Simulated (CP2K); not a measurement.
# CH2FI (fluoroiodomethane): HF/3-21G

What is the vertical ionisation energy of CH2FI (fluoroiodomethane) at HF/3-21G? 

The results are computed with CP2K 2026.2.

2 further runs of the same task are left out: 2 that didn't finish.

### 1 The system as given

CH2FI: 5 atoms, total charge 0, spin state singlet. SMILES: `FCI`. Geometry: relaxed at PBE0-D4/def2-TZVP.

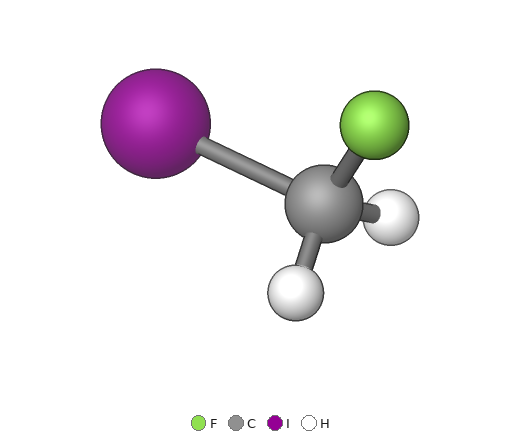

The structure, seen from a chosen angle (fluorine green, carbon grey, iodine purple, hydrogen white).

### 2 A single-point energy at HF/3-21G

Input file molecule.inp:

```
&FORCE_EVAL
  METHOD QUICKSTEP
  &DFT
    BASIS_SET_FILE_NAME ./3_21g.basis
    POTENTIAL_FILE_NAME POTENTIAL
    # Quickstep
    &QS
      METHOD GAPW
      EPS_DEFAULT 1.0E-10
    &END QS
    &MGRID
      CUTOFF 280
      REL_CUTOFF 50
      NGRIDS 4
    &END MGRID
    # no periodic images
    &POISSON
      PERIODIC NONE
      POISSON_SOLVER MULTIPOLE
    &END POISSON
    # SCF settings
    &SCF
      SCF_GUESS ATOMIC
      EPS_SCF 1.0E-07
      MAX_SCF 150
      ADDED_MOS 5
      &DIAGONALIZATION
        ALGORITHM STANDARD
      &END DIAGONALIZATION
      &MIXING
        METHOD DIRECT_P_MIXING
        ALPHA 0.4
      &END MIXING
    &END SCF
    # exchange and correlation
    &XC
      &XC_FUNCTIONAL NONE
      &END XC_FUNCTIONAL
      # exact exchange
      &HF
        FRACTION 1
        &SCREENING
          EPS_SCHWARZ 1.0E-10
        &END SCREENING
        &MEMORY
          MAX_MEMORY 1050
        &END MEMORY
      &END HF
    &END XC
    # extra output
    &PRINT
      &MOMENTS
        PERIODIC F
        REFERENCE COM
        MAX_MOMENT 1
      &END MOMENTS
      &MO ON
        ENERGIES T
        OCCUPATION_NUMBERS T
        NDIGITS 6
        &EACH
          QS_SCF 0
        &END EACH
        ADD_LAST NUMERIC
      &END MO
      &LOWDIN ON
      &END LOWDIN
      &HIRSHFELD OFF
      &END HIRSHFELD
    &END PRINT
  &END DFT
  &SUBSYS
    # vacuum box
    &CELL
      ABC 9.8 8.8 9
      PERIODIC NONE
    &END CELL
    &COORD
      F      1.196300     0.710900    -0.175500
      C      0.160600    -0.114100     0.103400
      I     -1.632300     0.547900    -0.864200
      H      0.368100    -1.112000    -0.277200
      H     -0.042700    -0.106200     1.172200
    &END COORD
    &TOPOLOGY
      &CENTER_COORDINATES
      &END CENTER_COORDINATES
    &END TOPOLOGY
    &KIND F
      BASIS_SET 3-21G
      POTENTIAL ALL
      LEBEDEV_GRID 194
      RADIAL_GRID 100
    &END KIND
    &KIND C
      BASIS_SET 3-21G
      POTENTIAL ALL
      LEBEDEV_GRID 194
      RADIAL_GRID 100
    &END KIND
    &KIND I
      BASIS_SET 3-21G
      POTENTIAL ALL
      LEBEDEV_GRID 194
      RADIAL_GRID 100
    &END KIND
    &KIND H
      BASIS_SET 3-21G
      POTENTIAL ALL
      LEBEDEV_GRID 194
      RADIAL_GRID 100
    &END KIND
  &END SUBSYS
&END FORCE_EVAL

&GLOBAL
  PROJECT molecule
  RUN_TYPE ENERGY
  PRINT_LEVEL MEDIUM
&END GLOBAL
```

The run is started by

```
$ OMP_NUM_THREADS=1 cp2k.psmp -i molecule.inp -o molecule.out
```

The program printed:

```text
CP2K| version string:                                       CP2K version 2026.2
[...]
 GLOBAL| Method name                                                        CP2K
[...]
 GLOBAL| Run type                                                         ENERGY
[...]
 DFT| Spin restricted Kohn-Sham (RKS) calculation                            RKS
 DFT| Multiplicity                                                             1
[...]
 DFT| Charge                                                                   0
[...]
 QS| Method:                                                                GAPW
[...]
 QS| Density cutoff [a.u.]:                                                140.0
[...]
 QS| Relative density cutoff [a.u.]:                                        25.0
[...]
                             - Atoms:                                          5
[...]
                             - Spherical basis functions:                     53
[...]
 Number of electrons:                                                         70
[...]
     1 P_Mix/Diag. 0.40E+00    3.1     0.56629118     -7025.4011838877 -7.03E+03
[...]
    16 DIIS/Diag.  0.20E-06    0.3     0.00000004     -7024.9990753087  1.00E-11
  *** SCF run converged in    16 steps ***
[...]
  Overlap energy of the core charge distribution:               0.00000186230008
  Self energy of the core charge distribution:              -1721.30562440723611
  Core Hamiltonian energy:                                  -6014.66156999140549
  Hartree energy:                                             393.98902844941296
  Exchange-correlation energy:                                  0.00000000000000
  Hartree-Fock Exchange energy:                              -189.73913949418403
[...]
                     Mulliken Population Analysis
 #  Atom  Element  Kind  Atomic population                           Net charge
       1     F        1          9.380202                             -0.380202
       2     C        2          6.283607                             -0.283607
       3     I        3         52.844685                              0.155315
       4     H        4          0.746220                              0.253780
       5     H        4          0.745287                              0.254713
 # Total charge                             70.000000                 -0.000000
[...]
  Dipole moment [Debye]
    X= -0.2169426E+00 Y= -0.1818072E+01 Z=  0.1209877E+01  Total=      2.1945963
 ENERGY| Total FORCE_EVAL ( QS ) energy [hartree]          -7024.999075308714055
[...]
```

Wall time 11 s (1 thread of AMD EPYC 7R13 (Zen 3), shared host); peak memory 0.49 GiB.

### 3 The doublet cation

Input file job.inp:

```
&GLOBAL
    PROJECT_NAME job
    RUN_TYPE ENERGY
    PRINT_LEVEL MEDIUM
&END GLOBAL

&FORCE_EVAL
    METHOD QUICKSTEP
    &DFT
        BASIS_SET_FILE_NAME ./3_21g.basis
        POTENTIAL_FILE_NAME POTENTIAL
        CHARGE 1
        MULTIPLICITY 2
        UKS T
        ! Quickstep
        &QS
            METHOD GAPW
            EPS_DEFAULT 1.0E-10
        &END QS
        &MGRID
            CUTOFF 280
            REL_CUTOFF 50
            NGRIDS 4
        &END MGRID
        ! isolated system
        &POISSON
            PERIODIC NONE
            POISSON_SOLVER MULTIPOLE
        &END POISSON
        ! self-consistent field
        &SCF
            SCF_GUESS ATOMIC
            EPS_SCF 1.0E-06
            MAX_SCF 40
            &OT
                MINIMIZER DIIS
                PRECONDITIONER FULL_ALL
            &END OT
            &OUTER_SCF
                EPS_SCF 1.0E-06
                MAX_SCF 10
            &END OUTER_SCF
        &END SCF
        &XC
            &XC_FUNCTIONAL NONE
            &END XC_FUNCTIONAL
            ! exact exchange
            &HF
                FRACTION 1
                &SCREENING
                    EPS_SCHWARZ 1.0E-10
                &END SCREENING
                &MEMORY
                    MAX_MEMORY 1050
                &END MEMORY
            &END HF
        &END XC
        &PRINT
            &MOMENTS
                PERIODIC F
                REFERENCE COM
                MAX_MOMENT 1
            &END MOMENTS
            &MO_CUBES
                NLUMO 1
                NHOMO -1
                WRITE_CUBE F
            &END MO_CUBES
            &LOWDIN ON
            &END LOWDIN
            &HIRSHFELD OFF
            &END HIRSHFELD
            &MO_MOLDEN ON
                NDIGITS 8
                NLUMO 1
            &END MO_MOLDEN
        &END PRINT
    &END DFT
    &SUBSYS
        ! box in angstrom
        &CELL
            ABC 9.8 8.8 9
            PERIODIC NONE
        &END CELL
        &COORD
            F      1.196300     0.710900    -0.175500
            C      0.160600    -0.114100     0.103400
            I     -1.632300     0.547900    -0.864200
            H      0.368100    -1.112000    -0.277200
            H     -0.042700    -0.106200     1.172200
        &END COORD
        &TOPOLOGY
            &CENTER_COORDINATES
            &END CENTER_COORDINATES
        &END TOPOLOGY
        &KIND F
            BASIS_SET 3-21G
            POTENTIAL ALL
            LEBEDEV_GRID 194
            RADIAL_GRID 100
        &END KIND
        &KIND C
            BASIS_SET 3-21G
            POTENTIAL ALL
            LEBEDEV_GRID 194
            RADIAL_GRID 100
        &END KIND
        &KIND I
            BASIS_SET 3-21G
            POTENTIAL ALL
            LEBEDEV_GRID 194
            RADIAL_GRID 100
        &END KIND
        &KIND H
            BASIS_SET 3-21G
            POTENTIAL ALL
            LEBEDEV_GRID 194
            RADIAL_GRID 100
        &END KIND
    &END SUBSYS
&END FORCE_EVAL
```

The run is started by

```
$ OMP_NUM_THREADS=1 cp2k.psmp -i job.inp -o job.out
```

The program printed:

```text
CP2K| version string:                                       CP2K version 2026.2
[...]
 GLOBAL| Method name                                                        CP2K
[...]
 GLOBAL| Run type                                                         ENERGY
[...]
 DFT| Spin unrestricted (spin-polarized) Kohn-Sham calculation               UKS
 DFT| Multiplicity                                                             2
[...]
 DFT| Charge                                                                   1
[...]
 QS| Method:                                                                GAPW
[...]
 QS| Density cutoff [a.u.]:                                                140.0
[...]
 QS| Relative density cutoff [a.u.]:                                        25.0
[...]
                             - Atoms:                                          5
[...]
                             - Spherical basis functions:                     53
[...]
 Number of electrons:                                                         35
[...]
     1 OT DIIS     0.15E+00    2.6     0.49059818     -6835.3252616674 -6.84E+03
[...]
    33 OT DIIS     0.15E+00    0.5     0.00000077     -7024.6593569378  2.79E-08
  *** SCF run converged in    33 steps ***
[...]
  Overlap energy of the core charge distribution:               0.00000186230008
  Self energy of the core charge distribution:              -1721.30562440723611
  Core Hamiltonian energy:                                  -6014.93158411573859
  Hartree energy:                                             394.37701389878242
  Exchange-correlation energy:                                  0.00000000000000
  Hartree-Fock Exchange energy:                              -189.44666100171008
[...]
                     Mulliken Population Analysis
 #  Atom  Element  Kind  Atomic population (alpha,beta) Net charge  Spin moment
       1     F        1         4.656436     4.663658    -0.320095    -0.007222
       2     C        2         3.104463     3.210900    -0.315363    -0.106437
       3     I        3        26.562617    25.481178     0.956205     1.081439
       4     H        4         0.337964     0.321995     0.340041     0.015969
       5     H        4         0.338520     0.322269     0.339211     0.016251
 # Total charge and spin       35.000000    34.000000     1.000000     1.000000
[...]
  Dipole moment [Debye]
    X= -0.7937712E+00 Y= -0.2217028E+01 Z=  0.1323898E+01  Total=      2.7014797
[...]
 HOMO - LUMO gap [eV] :    8.906456
 ENERGY| Total FORCE_EVAL ( QS ) energy [hartree]          -7024.659356937774646
[...]
```

Wall time 40 s (1 thread of AMD EPYC 7R13 (Zen 3), shared host); peak memory 0.51 GiB.

### 4 What came out

At HF/3-21G:

```
                                          quantity           value
                       singlet CH2FI: total energy  -7024.99908 Eh
                      singlet CH2FI: dipole moment          2.19 D
                        singlet CH2FI: HOMO energy       -10.05 eV
                        singlet CH2FI: LUMO energy         2.88 eV
                      singlet CH2FI: HOMO–LUMO gap        12.93 eV
                      doublet cation: total energy  -7024.65936 Eh
doublet cation: HOMO energy (highest over α and β)       -17.37 eV
 doublet cation: LUMO energy (lowest over α and β)        -8.47 eV
                              doublet cation: ⟨S²⟩           0.757
vertical ionisation energy (to the doublet cation)        9.244 eV
```

**Reading.** Removing an electron at fixed nuclei costs 9.24 eV (213 kcal/mol). −ε(HOMO) before ionisation, 10.05 eV, is 0.81 eV above this ionisation energy. Relativity is left out (singlet CH2FI) although the molecule holds a heavy atom. Relativity is left out (doublet cation) although the molecule holds a heavy atom.
